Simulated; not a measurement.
# Simulated STM of Rh(100)-c(2x2)-S, hollow site, part 4 of 4

Wanted: filled- and empty-state images of Rh(100)-c(2x2)-S, hollow site.

Plane-wave DFT, PBEsol, built-in PAW (the session's first sound run).

So far, work function, upper face (eV): step 2 (relaxation, PBEsol) 5.03; step 3 (band densities for the images, PBEsol) 5.00; step 4 (another functional: hamiltonian.xc = "pbe") 4.95; step 5 (another functional: hamiltonian.xc = "r2scan") 5.10.

### Step 7. The same run with other settings: magnetization = {"spin_polarized": true}

This step: plane-wave DFT, PBEsol, built-in PAW; Tersoff-Hamann images, but for the change named below.

Another changed input: it repeats the earlier run that gave the images with magnetization to spin_polarized: true; its output block differs too.

The input, input.yaml:

```yaml
crystal:
  lattice:
    - [3.8, 0.0, 0.0]
    - [0.0, 3.8, 0.0]
    - [0.0, 0.0, 24.3537641912]
  atoms:
    - { symbol: Rh, position: [0.0, 0.5, 0.3490220211], spin: 1.0 }
    - { symbol: Rh, position: [0.5, 0.0, 0.3490220211], spin: 2.0 }
    - { symbol: Rh, position: [0.0, 0.0, 0.4270387082], spin: 2.0 }
    - { symbol: Rh, position: [0.5, 0.5, 0.4270387082], spin: 1.0 }
    - { symbol: Rh, position: [0.0, 0.5, 0.5036475758], spin: 3.0 }
    - { symbol: Rh, position: [0.5, 0.0, 0.5022511224], spin: 3.0 }
    - { symbol: Rh, position: [0.0, 0.0, 0.5827166463], spin: 3.0 }
    - { symbol: Rh, position: [0.5, 0.5, 0.5827166463], spin: 3.0 }
    - { symbol: S, position: [0.5, 0.0, 0.6358110101], spin: 1.0 }
kpoints:
  mp_grid: { grid: [16, 16, 1] }
hamiltonian:
  xc: pbesol
scf:
  occupations: { method: fermi_dirac, width: 0.05 }
  convergence: { dr2_threshold: 1.0e-09 }
  n_extra_bands: 20
efield:
  axis: 3
  dipole_correction: true
  ramp_position: 0.97
  ramp_width: 0.06
output:
  band_densities: [{ e_range: [-0.7, 0] }, { e_range: [0, 0.7] }]
  write_potential: true
  write_density: true
  volumetric_format: npy
magnetization:
  spin_polarized: true
```

The run is started by

```sh
$ dft run input.yaml --threads 4 --pin off --max-ram 6144MiB --backend cpu --events-out ev --progress --plain --runs-dir out
```

Numbers of over 12 decimals in the logs are rounded to 6 here.

The program printed:

```text
Warning: the band count 91 (scf.n_extra_bands) hosts the net moment |M| = 19.0000 μB (N_el = 142) but caps the reachable moment at 2·n_bands − N_el = 40.0000 μB, below the 97 bands that the automatic rule leaves for it — a moment growing past the seed, or the majority channel's smearing tail, pins there with fewer empty majority states than that count leaves; raise or omit scf.n_extra_bands unless the cap is intended
[...]
Crystal: 9 atoms, lattice volume = 351.668 Å³
Basis set: ecut = 420 eV, 6873 PW (Γ)
Bands: 91, of which v1, the nominal top of the filled ones, is band 71 counted from 1 (70 counted from 0)
Symmetry: 4 space group operations
k-points: 81 of 256
[...]
Starting moments: Σ|m| = 19 μB on 9 of 9 sites
[...]
SCF iter   1: F=—  HF=-51597.993860 eV  |F-HF|=—  |Δ(HF+E_count)|=         —  Δρ=7.94e-2 (↑7.94e-2 ↓4.58e-2)  dr2=1.59e1  dr2_m=1.06e1  M=2.528 μB ∫|m|=2.531 μB  β_m=0.35  ethr=3.10e-3  p=0.000 e·Å  D=5.27e-7 V/Å  ΔV_dip=-0.00 eV  dr2_dipole=5.31e-1  V_vac-E_F(+/−)=5.95/5.95 eV  ⟨swp⟩=9.2  Hψ=73182  notcnv=0  defer=81
[...]
spin=Collinear: LDOS preconditioning applied to the charge; magnetization (m = ρ↑ − ρ↓) channel mixes plain (no charge-response kernel on spin).
SCF iter   2: F=—  HF=-51593.417422 eV  |F-HF|=—  |Δ(HF+E_count)|=    4.58e0  Δρ=4.77e-2 (↑4.77e-2 ↓3.59e-2)  dr2=2.58e0  dr2_m=5.17e0  M=1.715 μB ∫|m|=1.719 μB  β_m=0.48  ethr=3.10e-3  p=0.012 e·Å  D=5.97e-3 V/Å  ΔV_dip=-0.15 eV  dr2_dipole=1.93e-1  V_vac-E_F(+/−)=5.58/5.73 eV  ⟨swp⟩=2.8  Hψ=31899  notcnv=0  defer=1362
density mixer auto → msr1: a metal under ldos (density of states about μ 2.44 of a free-electron gas's, 74 screened modes)
SCF iter   3: F=—  HF=-51592.974451 eV  |F-HF|=—  |Δ(HF+E_count)|=   4.43e-1  Δρ=1.45e-2 (↑1.45e-2 ↓1.31e-2)  dr2=2.18e-1  dr2_m=5.73e-1  M=0.548 μB ∫|m|=0.559 μB  β_m=0.56  ethr=1.82e-3  p=0.021 e·Å  D=1.10e-2 V/Å  ΔV_dip=-0.27 eV  dr2_dipole=9.60e-3  V_vac-E_F(+/−)=5.19/5.46 eV  ⟨swp⟩=2.4  Hψ=22426  notcnv=0  defer=1367
[...]
SCF iter  15: F=-51592.885545 eV  HF=-51592.885545 eV  |F-HF|=3.93e-10  |Δ(HF+E_count)|=  8.73e-11  Δρ=6.23e-8 (↑6.23e-8 ↓5.95e-8)  dr2=2.13e-10  dr2_m=5.71e-12  M=0.000 μB ∫|m|=0.000 μB  ethr=1.00e-12  p=0.006 e·Å  D=3.25e-3 V/Å  ΔV_dip=-0.08 eV  dr2_dipole=5.78e-11  V_vac-E_F(+/−)=5.00/5.08 eV  ⟨swp⟩=12.8  Hψ=47952  notcnv=0
SCF 1 converged in 15 iterations: F = -51592.885545 eV  dr2 = 2.13e-10
[...]
WARN: the starting moments were not kept: the SCF closed with an absolute magnetisation of 7.1e-6 μB, where they sum to 19 μB in size (9 sites). That is at most 0.1 of that sum. Measured as dr2_m measures the in/out step, that magnetisation stands 3.3e-12 eV from none, at or under the dr2_threshold of 1.0e-9 eV: it is no larger than a step whose dr2_m would equal this threshold. The system may hold no moment; this SC [...]
[...]
SCF converged after 15 iterations
Magnetization: 0.0000 μB (71.0000 up, 71.0000 down)
Absolute magnetization: 0.0000 μB (∫|ρ↑−ρ↓|, with the PAW one-centre terms)
[...]
Per-site moments (μB) at R_I (Å): [(1.2757595064636163e-6, 1.108390), (1.0239417543620296e-6, 1.108390), (2.1521270476170004e-7, 1.088652), (-8.928147362086168e-9, 1.088652), (-2.066647255422308e-7, 1.098435), (-1.5254222523358293e-7, 1.088652), (-2.2603070840261733e-7, 0.948030), (-1.6648716577088955e-7, 0.948030), (-1.272082320141532e-7, 0.948030)]
Free energy (F): -51592.885545 eV
[...]
Internal energy: -51592.793298 eV  (E = F + TS)
E sigma→0 (E₀):  -51592.839422 eV
Entropy (-TS):   -0.092246 eV (-10.250 meV/atom)
Fermi energy:    4.148774 eV
Dipole field:    D = 0.003260 V/Å  (p = 0.006336 e·Å, saw-weighted, corrected)
Work function:   Φ+ = 4.9977 eV   Φ− = 5.0771 eV
[...]
--- Band table (eV; the first three rows and the last of 162) ---
  k-point 0 ↑: bands = [... 67 lower, 4.2248, 4.2669, 4.7047, 4.7047, 4.7409, 4.7530, 5.0635, 5.0675, ... 16 higher]
  k-point 1 ↑: bands = [... 67 lower, 4.2076, 4.2392, 4.5554, 4.6873, 4.7129, 4.8131, 4.8857, 4.9979, ... 16 higher]
  k-point 2 ↑: bands = [... 67 lower, 4.0999, 4.2229, 4.3645, 4.4632, 4.6203, 4.7200, 4.8099, 4.8433, ... 16 higher]
  k-point 80 ↓: bands = [... 67 lower, 3.6162, 3.6256, 4.3335, 4.3335, 4.3979, 4.4339, 4.6191, 4.6191, ... 16 higher]
--- Band densities, each state counted as filled ---
  window                                       electrons  max residual (eV)  cut levels
  e_range: [-0.7, 0]                 4.042969 + 4.042969             5.4e-6           0
  e_range: [0, 0.7]                  4.765625 + 4.765625             4.9e-4           0
```

Elapsed: 4.9 min, on 4 threads of Arm Neoverse V2, shared host; peak memory 4.7 GiB; 19 min of CPU time.

This step gave:

```
energy at zero smearing                                 : -51592.8394 eV
work function, upper face                               : 4.998 eV
work function, lower face                               : 5.077 eV
dipole along the normal                                 : 0.006336 e·Å
decay constant at -0.7 V                                : 1.252 Å⁻¹
corrugation at -0.7 V, setpoint from 3 Å, polarised tip : 1.436 Å
decay constant at +0.7 V                                : 1.161 Å⁻¹
corrugation at +0.7 V, setpoint from 3 Å, polarised tip : 0.8900 Å
step between the vacuum levels                          : -0.07940 eV
```

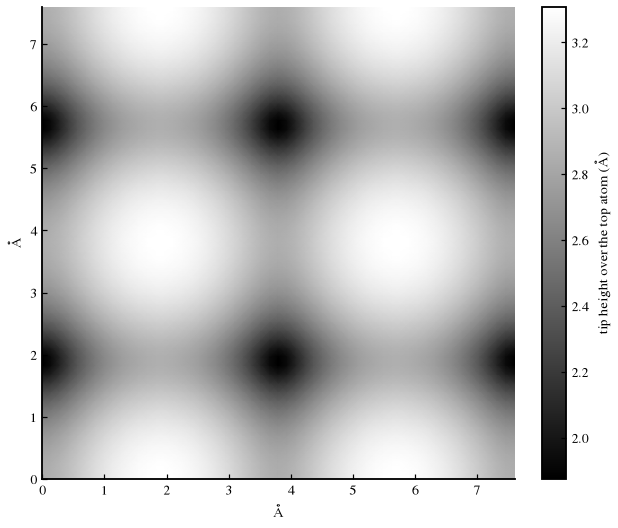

Tip height over the top atom over a1 and a2. Constant current at the density 2.598e-05 e/Å^3, sample bias -0.7 V. The cell is repeated, with its origin at the lower left corner.

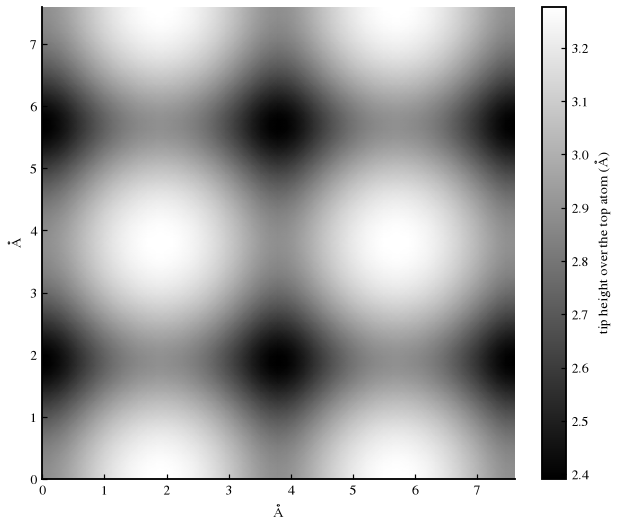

Tip height over the top atom over a1 and a2. Constant current at the density 4.148e-05 e/Å^3, sample bias +0.7 V. The cell is repeated, with its origin at the lower left corner.

```tsv
quantity	this run	earlier run	difference
work function, upper face (eV)	4.998	4.998	8.9e-6
work function, lower face (eV)	5.077	5.077	2.5e-5
dipole along the normal (e·Å)	0.006336	0.006335	1.3e-6
decay constant at -0.7 V (Å⁻¹)	1.252	1.252	-9.2e-6
corrugation at -0.7 V, setpoint from 3 Å (Å)	1.436	1.436	5.7e-6
decay constant at +0.7 V (Å⁻¹)	1.161	1.161	-2.7e-5
corrugation at +0.7 V, setpoint from 3 Å (Å)	0.8900	0.8900	-2.1e-6
```

Nothing in the table moves by 0.01 in its unit (for the dipole 0.5 % and 5e-5 e·Å). The run took 15 SCF cycles against 11.

### Step 8. What came out

```yaml
work_function: 5.00 eV
filled_states_sample_bias_minus_0p2_v_setpoint_the_mean_density_at_3_a: corrugation 1.1 Å, highest over S
filled_states_sample_bias_minus_0p2_v_setpoint_the_mean_density_at_5_a: corrugation 0.17 Å, highest over S
filled_states_sample_bias_minus_0p7_v_setpoint_the_mean_density_at_3_a: corrugation 1.4 Å, highest over S
filled_states_sample_bias_minus_0p7_v_setpoint_the_mean_density_at_5_a: corrugation 0.27 Å, highest over S
filled_states_sample_bias_minus_1p5_v_setpoint_the_mean_density_at_3_a: corrugation 1.1 Å, highest over S
filled_states_sample_bias_minus_1p5_v_setpoint_the_mean_density_at_5_a: corrugation 0.27 Å, highest over S
empty_states_sample_bias_plus_0p2_v_setpoint_the_mean_density_at_3_a: corrugation 1.2 Å, highest over S
empty_states_sample_bias_plus_0p2_v_setpoint_the_mean_density_at_5_a: corrugation 0.29 Å, highest over S
empty_states_sample_bias_plus_0p7_v_setpoint_the_mean_density_at_3_a: corrugation 0.89 Å, highest over S
empty_states_sample_bias_plus_0p7_v_setpoint_the_mean_density_at_5_a: corrugation 0.20 Å, highest over S
empty_states_sample_bias_plus_1p5_v_setpoint_the_mean_density_at_3_a: corrugation 0.74 Å, highest over S
empty_states_sample_bias_plus_1p5_v_setpoint_the_mean_density_at_5_a: corrugation 0.17 Å, highest over S
```

What this shows: The bright spots lie over S in the filled states and over S in the empty states, with corrugations from 0.17 to 1.4 Å. Between 3 and 5 Å the density falls as exp(−2κz) with κ from 1.11 to 1.29 Å⁻¹, so the current drops by a factor of 9.3 to 13 per ångström. The Tersoff-Hamann model takes an s-wave tip and leaves out forces between tip and sample. The in-plane cell was held at the value typed in, not relaxed. Spin-orbit coupling is left out, which matters for the bands of elements this heavy.

[Logs are printed without paths, hosts, clocks, repeated set-up lines and the standing remarks that a program may print on its own settings, such as how far it seeks lower states.]

[Hosts, paths, dates, database ids (printed as entryN), source tags and the programs' standing remarks are cut or masked in the printed files.]
